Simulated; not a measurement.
Nudged elastic band, with input and output: GeH₅SClO

GeH₅SClO, computed with RKS BHLYP/def2-SVP.

It belongs to a series of runs on one base structure; here: band between the two ends. Figures and captions count atoms from 1; the log counts them from 0 in places.

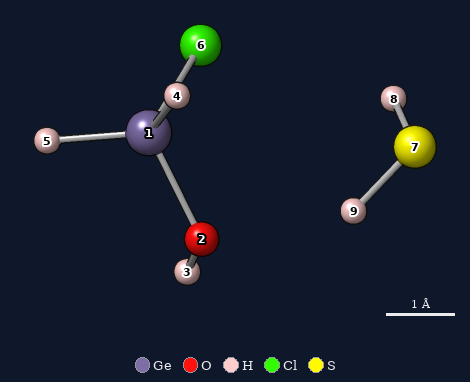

**Figure 1.** The input geometry (ball-and-stick view, seen on its broad side; atoms are numbered from 1 in the order of the input). Sticks mark near contacts.

## Input
```yaml
crystal:
  periodic: [false, false, false]
  atoms:
    - { symbol: Ge, position_ang: [-0.21411, 0.263953, -0.050211] }
    - { symbol: O, position_ang: [-0.199747, 0.032729, 1.69893] }
    - { symbol: H, position_ang: [-1.040938, 0.156069, 2.135004] }
    - { symbol: H, position_ang: [1.218996, 0.092062, -0.51001] }
    - { symbol: H, position_ang: [-0.883367, 1.586371, -0.412416] }
    - { symbol: Cl, position_ang: [-1.435356, -1.295406, -0.922405] }
    - { symbol: S, position_ang: [1.507211, -3.030627, 1.390011] }
    - { symbol: H, position_ang: [0.39947, -3.292944, 0.682213] }
    - { symbol: H, position_ang: [0.93564, -1.984106, 2.006984] }
basis:
  gaussian: { orbitals: def2-SVP }
hamiltonian:
  xc: { name: BHLYP }
neb:
  order_check: false
  images: 5
  f_tol: 0.03
  max_iterations: 60
  final_atoms:
    - { symbol: Ge, position_ang: [-0.05926943, -0.67130182, -0.36291214] }
    - { symbol: O, position_ang: [0.47114934, 0.22282869, 2.3774674] }
    - { symbol: H, position_ang: [-0.26476898, 0.47685497, 2.93132764] }
    - { symbol: H, position_ang: [1.05186631, 0.35662467, -0.42197369] }
    - { symbol: H, position_ang: [-1.38471374, -0.23231127, 0.23821302] }
    - { symbol: Cl, position_ang: [-0.54547991, -1.19684775, -2.41999142] }
    - { symbol: S, position_ang: [0.74731423, -2.50519924, 0.62235002] }
    - { symbol: H, position_ang: [-0.37013979, -3.22853541, 0.45690705] }
    - { symbol: H, position_ang: [0.64184097, -0.69401185, 2.59671213] }
  initial_path:
    images:
      - { positions_ang: [[-0.21411, 0.263953, -0.050211], [-0.199747, 0.032729, 1.69893], [-1.040938, 0.156069, 2.135004], [1.218996, 0.092062, -0.51001], [-0.883367, 1.586371, -0.412416], [-1.435356, -1.295406, -0.922405], [1.507211, -3.030627, 1.390011], [0.39947, -3.292944, 0.682213], [0.93564, -1.984106, 2.006984]] }
      - { positions_ang: [[-0.14540568, 0.17709372, -0.03192558], [-0.12936428, 0.01928537, 1.84079603], [-0.99207091, 0.00643087, 2.24615525], [1.29560224, 0.06451696, -0.51496755], [-0.83742862, 1.48062733, -0.4410373], [-1.30897513, -1.46583232, -0.85976217], [1.32256036, -2.76197097, 1.18949286], [0.29048362, -3.28156479, 0.60455603], [0.79239741, -1.71048517, 1.98479245]] }
      - { positions_ang: [[-0.07670137, 0.09023443, -0.01364017], [-0.05898156, 0.00584174, 1.98266205], [-0.94320383, -0.14320726, 2.35730649], [1.37220849, 0.03697192, -0.51992511], [-0.79149024, 1.37488367, -0.4696586], [-1.18259426, -1.63625864, -0.79711935], [1.13790971, -2.49331493, 0.98897471], [0.18149724, -3.27018557, 0.52689907], [0.64915482, -1.43686435, 1.9626009]] }
      - { positions_ang: [[-0.00799705, 0.00337515, 0.00464525], [0.01140117, -0.00760188, 2.12452808], [-0.89433674, -0.29284539, 2.46845774], [1.44881473, 0.00942688, -0.52488266], [-0.74555186, 1.26914, -0.49827991], [-1.05621339, -1.80668496, -0.73447652], [0.95325907, -2.2246589, 0.78845657], [0.07251086, -3.25880636, 0.4492421], [0.50591223, -1.16324352, 1.94040935]] }
      - { positions_ang: [[-0.02508784, -0.22151718, -0.11787388], [0.16465056, 0.06920831, 2.20884119], [-0.68448082, -0.0362786, 2.62274771], [1.31649859, 0.12515947, -0.49057967], [-0.95860582, 0.76865625, -0.25278226], [-0.8859689, -1.60340589, -1.29631482], [0.88461079, -2.31817235, 0.73308772], [-0.07503936, -3.24871604, 0.45179708], [0.55122181, -1.00683297, 2.15917694]] }
      - { positions_ang: [[-0.04217864, -0.4464095, -0.24039301], [0.31789995, 0.1460185, 2.29315429], [-0.4746249, 0.22028818, 2.77703767], [1.18418245, 0.24089207, -0.45627668], [-1.17165978, 0.26817249, -0.00728462], [-0.71572441, -1.40012682, -1.85815312], [0.81596251, -2.4116858, 0.67771887], [-0.22258957, -3.23862572, 0.45435206], [0.59653139, -0.85042241, 2.37794453]] }
      - { positions_ang: [[-0.05926943, -0.67130182, -0.36291214], [0.47114934, 0.22282869, 2.3774674], [-0.26476898, 0.47685497, 2.93132764], [1.05186631, 0.35662467, -0.42197369], [-1.38471374, -0.23231127, 0.23821302], [-0.54547991, -1.19684775, -2.41999142], [0.74731423, -2.50519924, 0.62235002], [-0.37013979, -3.22853541, 0.45690705], [0.64184097, -0.69401185, 2.59671213]] }
```

Hardware: 2 threads of Arm Neoverse V2, 24 GiB of memory available, shared host.

Command:
```bash
dft run input.yaml --threads 2 --pin off --max-ram 3072MiB --backend cpu --events-out ev --progress --plain --runs-dir out
```

## Log
```
Engine: dft, aarch64-unknown-linux-gnu
Functional definition: BHLYP
  parameter a = 0.5
  exchange = (1 - a)*b88_x + a*exact_x
  correlation = lyp_c
1097 factors; integrals over basis functions are off by at most 3.3e-4 eV
mean field evaluation 1: about -81985.1593 eV, gradient 4.4e1 eV
mean field evaluation 2: about -81983.1727 eV, gradient 5.6e1 eV
mean field evaluation 4: about -81988.6088 eV, gradient 1.3e0 eV
mean field evaluation 8: about -81988.6427 eV, gradient 2.5e-2 eV
mean field -81988.64270828 eV, -3013.0270456312 hartree, gradient 1.0e-5 eV, S^2 0.000000; 0 other end points of the search recorded, 0 dependent functions left out
the calculation of the forces begins
reference -81988.64287697 eV, -3013.0270518304 hartree; 39, 39 occupied and 68, 68 virtual orbitals, 1097 factors
1099 factors; integrals over basis functions are off by at most 1.1e-3 eV
mean field evaluation 16: about -81985.5709 eV, gradient 4.2e1 eV
mean field -81988.77848835 eV, -3013.0320354567 hartree, gradient 5.9e-5 eV, S^2 0.000000; 0 other end points of the search recorded, 0 dependent functions left out
[... from here on the field's lines of each further geometry are left out, up to the last ...]
NEB iter   1: max|band force component| = 3.979e0 eV/Å  barrier→ = 4.1101 eV  barrier← = 4.2458 eV  Δτ_max = 0.2000 Å  (187 SCF iters)
NEB iter   2: max|band force component| = 2.580e0 eV/Å  barrier→ = 2.6328 eV  barrier← = 2.7686 eV  Δτ_max = 0.2000 Å  (152 SCF iters)
NEB iter   3: max|band force component| = 1.800e0 eV/Å  barrier→ = 1.8893 eV  barrier← = 2.0251 eV  Δτ_max = 0.1990 Å  (153 SCF iters)
NEB iter   4: max|band force component| = 4.323e0 eV/Å  barrier→ = 1.4751 eV  barrier← = 1.6109 eV  Δτ_max = 0.0992 Å  (147 SCF iters)
NEB iter   5: max|band force component| = 1.087e0 eV/Å  barrier→ = 1.2589 eV  barrier← = 1.3946 eV  Δτ_max = 0.2000 Å  (148 SCF iters)
NEB iter   6: max|band force component| = 3.599e0 eV/Å  barrier→ = 1.2115 eV  barrier← = 1.3473 eV  Δτ_max = 0.0996 Å  (150 SCF iters)
NEB iter   7: max|band force component| = 5.830e-1 eV/Å  barrier→ = 1.1304 eV  barrier← = 1.2662 eV  Δτ_max = 0.0709 Å  (148 SCF iters)
NEB iter   8: max|band force component| = 8.855e-1 eV/Å  barrier→ = 1.0721 eV  barrier← = 1.2078 eV  CI = image 2  Δτ_max = 0.2000 Å  (154 SCF iters)
NEB iter   9: max|band force component| = 1.967e0 eV/Å  barrier→ = 1.4537 eV  barrier← = 1.5895 eV  CI = image 2  Δτ_max = 0.1015 Å  (155 SCF iters)
NEB iter  10: max|band force component| = 4.996e-1 eV/Å  barrier→ = 1.4536 eV  barrier← = 1.5894 eV  CI = image 2  Δτ_max = 0.1951 Å  (150 SCF iters)
NEB iter  11: max|band force component| = 1.051e0 eV/Å  barrier→ = 1.4226 eV  barrier← = 1.5584 eV  CI = image 2  Δτ_max = 0.0994 Å  (148 SCF iters)
NEB iter  12: max|band force component| = 2.893e-1 eV/Å  barrier→ = 1.4143 eV  barrier← = 1.5501 eV  CI = image 2  Δτ_max = 0.0536 Å  (153 SCF iters)
NEB iter  13: max|band force component| = 3.054e-1 eV/Å  barrier→ = 1.4033 eV  barrier← = 1.5391 eV  CI = image 2  Δτ_max = 0.0373 Å  (152 SCF iters)
NEB iter  14: max|band force component| = 2.535e-1 eV/Å  barrier→ = 1.3951 eV  barrier← = 1.5309 eV  CI = image 2  Δτ_max = 0.0565 Å  (153 SCF iters)
NEB iter  15: max|band force component| = 1.400e-1 eV/Å  barrier→ = 1.3899 eV  barrier← = 1.5257 eV  CI = image 2  Δτ_max = 0.0424 Å  (153 SCF iters)
NEB iter  16: max|band force component| = 9.150e-2 eV/Å  barrier→ = 1.3872 eV  barrier← = 1.5230 eV  CI = image 2  Δτ_max = 0.0323 Å  (156 SCF iters)
NEB iter  17: max|band force component| = 8.053e-2 eV/Å  barrier→ = 1.3855 eV  barrier← = 1.5212 eV  CI = image 2  Δτ_max = 0.0311 Å  (146 SCF iters)
NEB iter  18: max|band force component| = 4.966e-2 eV/Å  barrier→ = 1.3846 eV  barrier← = 1.5204 eV  CI = image 2  Δτ_max = 0.0286 Å  (152 SCF iters)
NEB iter  19: max|band force component| = 4.230e-2 eV/Å  barrier→ = 1.3840 eV  barrier← = 1.5198 eV  CI = image 2  Δτ_max = 0.0143 Å  (140 SCF iters)
NEB iter  20: max|band force component| = 4.303e-2 eV/Å  barrier→ = 1.3836 eV  barrier← = 1.5194 eV  CI = image 2  Δτ_max = 0.0071 Å  (120 SCF iters)
NEB iter  21: max|band force component| = 3.027e-2 eV/Å  barrier→ = 1.3836 eV  barrier← = 1.5193 eV  CI = image 2  Δτ_max = 0.0071 Å  (122 SCF iters)
NEB iter  22: max|band force component| = 3.113e-2 eV/Å  barrier→ = 1.3835 eV  barrier← = 1.5193 eV  CI = image 2  Δτ_max = 0.0036 Å  (117 SCF iters)
the calculation of the forces begins
reference -81988.72120545 eV, -3013.0299303489 hartree; 39, 39 occupied and 68, 68 virtual orbitals, 1098 factors
1099 factors; integrals over basis functions are off by at most 9.2e-4 eV
mean field evaluation 928: about -81987.2308 eV, gradient 3.5e-1 eV
mean field -81987.25922662 eV, -3012.9762036180 hartree, gradient 8.9e-5 eV, S^2 0.000000; 1 other end points of the search recorded, 0 dependent functions left out
the calculation of the forces begins
reference -81987.25938920 eV, -3012.9762095927 hartree; 39, 39 occupied and 68, 68 virtual orbitals, 1099 factors
NEB iter  23: max|band force component| = 2.739e-2 eV/Å  barrier→ = 1.3835 eV  barrier← = 1.5193 eV  CI = image 2  Δτ_max = 0.0000 Å  (248 SCF iters)
```

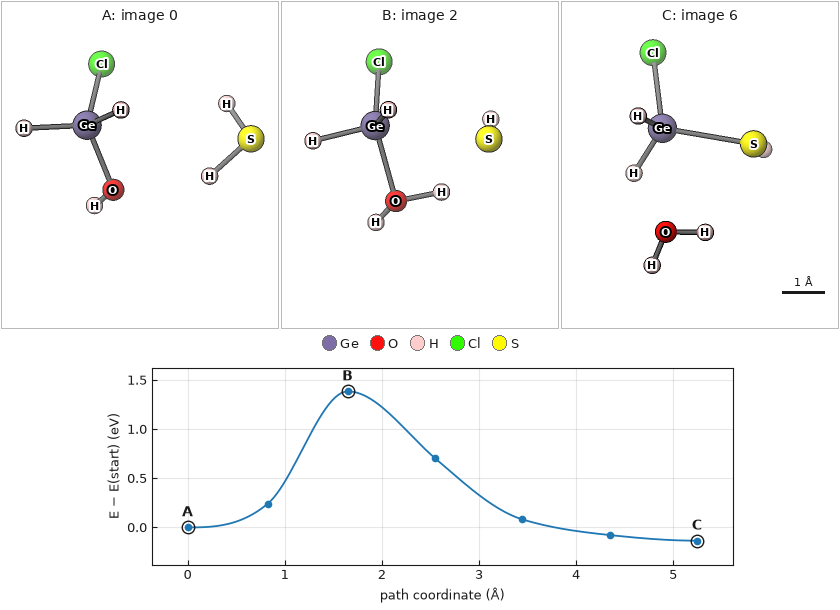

**Figure 2.** Images of the last band (counted from 0; ball-and-stick, seen at a tilt) above the energy along the path; the line is a cubic interpolation that uses the forces. The highest image is number 2, 1.383 eV above the start and 1.519 eV above the end (the climbing image); the end lies 0.136 eV below the start. The path is 5.24 Å long. The band converged in 23 iterations.

```
Total energy: -81987.25938920 eV, -3012.9762095927 hartree
Atom 0 at     0.035955    -0.169022    -0.060002 Å, force    -0.006250    -0.009553    -0.005838 eV/Å
Atom 1 at    -0.047336    -0.229619     1.870591 Å, force     0.004545     0.012010     0.010443 eV/Å
Atom 2 at    -0.842130     0.012546     2.353798 Å, force    -0.004830    -0.002700    -0.007043 eV/Å
Atom 3 at     1.419196     0.137373    -0.601220 Å, force     0.001554     0.000179    -0.000778 eV/Å
Atom 4 at    -0.816824     1.112729    -0.075469 Å, force    -0.002919     0.005594    -0.000143 eV/Å
Atom 5 at    -1.271658    -1.461379    -1.206246 Å, force     0.004487     0.004592     0.004783 eV/Å
Atom 6 at     1.232758    -2.421317     0.991290 Å, force    -0.002177    -0.000305     0.001813 eV/Å
Atom 7 at     0.168629    -3.209301     0.781187 Å, force     0.001151     0.001662     0.000922 eV/Å
Atom 8 at     0.409209    -1.243909     1.964172 Å, force     0.004438    -0.011478    -0.004160 eV/Å
Dipole moment:    -0.412485     0.570677     0.396545 e Å
this run last wrote the band of iteration 23 to [file]
```

## The last band as extended XYZ (Å, eV, eV/Å)
```
9
Properties=species:S:1:pos:R:3:forces:R:3 image=0 energy=-81988.64271
Ge   -0.2141    0.2640   -0.0502    0.0205  -0.0216   0.0299
O    -0.1997    0.0327    1.6989   -0.0038   0.0154  -0.0229
H    -1.0409    0.1561    2.1350    0.0005  -0.0036   0.0008
H     1.2190    0.0921   -0.5100   -0.0017   0.0135  -0.0047
H    -0.8834    1.5864   -0.4124    0.0046  -0.0029   0.0093
Cl   -1.4354   -1.2954   -0.9224   -0.0132  -0.0083  -0.0095
S     1.5072   -3.0306    1.3900   -0.0133   0.0165   0.0060
H     0.3995   -3.2929    0.6822    0.0023  -0.0027   0.0026
H     0.9356   -1.9841    2.0070    0.0042  -0.0062  -0.0116
9
Properties=species:S:1:pos:R:3:forces:R:3 image=1 energy=-81988.40304
Ge   -0.1075    0.0808   -0.0150   -0.1581   0.2753   0.0484
O    -0.1186   -0.1199    1.7572   -0.0755   0.1147  -0.1145
H    -0.9126    0.1209    2.2301   -0.0945   0.1144  -0.1464
H     1.3239    0.0948   -0.5154   -0.0969  -0.0419   0.1061
H    -0.8953    1.3559   -0.2296   -0.0832   0.2615  -0.1715
Cl   -1.2624   -1.4266   -1.0609    0.0238   0.0371   0.1472
S     1.3502   -2.6602    1.1834    0.1316  -0.2580   0.2133
H     0.2039   -3.2265    0.7823    0.0397  -0.0178  -0.0003
H     0.7062   -1.6911    1.8861    0.3131  -0.4853  -0.0822
9
Properties=species:S:1:pos:R:3:forces:R:3 image=2 energy=-81987.25923
Ge    0.0360   -0.1690   -0.0600   -0.0063  -0.0096  -0.0058
O    -0.0473   -0.2296    1.8706    0.0045   0.0120   0.0104
H    -0.8421    0.0125    2.3538   -0.0048  -0.0027  -0.0070
H     1.4192    0.1374   -0.6012    0.0016   0.0002  -0.0008
H    -0.8168    1.1127   -0.0755   -0.0029   0.0056  -0.0001
Cl   -1.2717   -1.4614   -1.2062    0.0045   0.0046   0.0048
S     1.2328   -2.4213    0.9913   -0.0022  -0.0003   0.0018
H     0.1686   -3.2093    0.7812    0.0012   0.0017   0.0009
H     0.4092   -1.2439    1.9642    0.0044  -0.0115  -0.0042
9
Properties=species:S:1:pos:R:3:forces:R:3 image=3 energy=-81987.93859
Ge    0.1407   -0.4113   -0.1978    0.1045  -0.2427  -0.1480
O     0.0529   -0.0754    2.2056    0.0921   0.1499   0.3428
H    -0.8592    0.0100    2.4794   -0.0146  -0.0016   0.1245
H     1.4330    0.1441   -0.7917    0.0028   0.0090  -0.1870
H    -0.7787    0.7911    0.0723    0.0274  -0.3121   0.1521
Cl   -1.2194   -1.4933   -1.5276    0.0551  -0.0243  -0.3115
S     1.1215   -2.2991    0.7760   -0.1117   0.1133  -0.2168
H     0.0797   -3.1376    0.6865   -0.0775   0.0764  -0.0985
H     0.3172   -1.0004    2.3153   -0.0780   0.2322   0.3424
9
Properties=species:S:1:pos:R:3:forces:R:3 image=4 energy=-81988.56124
Ge    0.1542   -0.5445   -0.4144    0.0077  -0.0611  -0.0940
O     0.1359    0.0853    2.6158    0.0054   0.0447   0.1787
H    -0.8181    0.0660    2.6626    0.0085   0.0420   0.0782
H     1.3766    0.1419   -1.0083   -0.0221   0.0024  -0.0968
H    -0.7838    0.4412    0.2571   -0.0081  -0.1567   0.0771
Cl   -1.0967   -1.4632   -1.9281    0.0652   0.0051  -0.1787
S     1.0034   -2.2833    0.7255   -0.0464   0.0128  -0.0169
H    -0.0667   -3.0784    0.5870   -0.0518   0.0279  -0.0391
H     0.3829   -0.8370    2.5211    0.0417   0.0827   0.0916
9
Properties=species:S:1:pos:R:3:forces:R:3 image=5 energy=-81988.72104
Ge    0.0583   -0.6200   -0.4371   -0.0101  -0.0195  -0.0248
O     0.3325    0.1925    2.6016    0.0327   0.0323  -0.0068
H    -0.5882    0.2295    2.8544    0.0237   0.0092   0.0236
H     1.2580    0.2503   -0.7726   -0.0118   0.0153   0.0294
H    -1.0811    0.0917    0.2665   -0.0495  -0.0389   0.0053
Cl   -0.8147   -1.3531   -2.2848    0.0445   0.0130  -0.0348
S     0.8518   -2.3972    0.6567   -0.0141  -0.0151  -0.0017
H    -0.2697   -3.1227    0.5383   -0.0225  -0.0060  -0.0032
H     0.5409   -0.7429    2.5952    0.0071   0.0097   0.0129
9
Properties=species:S:1:pos:R:3:forces:R:3 image=6 energy=-81988.77849
Ge   -0.0593   -0.6713   -0.3629   -0.0014  -0.0002  -0.0001
O     0.4711    0.2228    2.3775    0.0006  -0.0019   0.0031
H    -0.2648    0.4769    2.9313   -0.0017   0.0035  -0.0008
H     1.0519    0.3566   -0.4220   -0.0003  -0.0002   0.0019
H    -1.3847   -0.2323    0.2382    0.0007   0.0004  -0.0004
Cl   -0.5455   -1.1968   -2.4200   -0.0002  -0.0016  -0.0009
S     0.7473   -2.5052    0.6223   -0.0006   0.0011  -0.0008
H    -0.3701   -3.2285    0.4569    0.0007   0.0004  -0.0005
H     0.6418   -0.6940    2.5967    0.0022  -0.0015  -0.0014
```

## Summary

| quantity | value |
| --- | --- |
| outcome | converged |
| highest image above the start | 1.383 eV |
| highest image above the end | 1.519 eV |
| wall time | 5.7 min (CPU time 11 min) |
| peak memory | 0.28 GiB |

Whether the highest image is a saddle point, and of what order, was not checked.
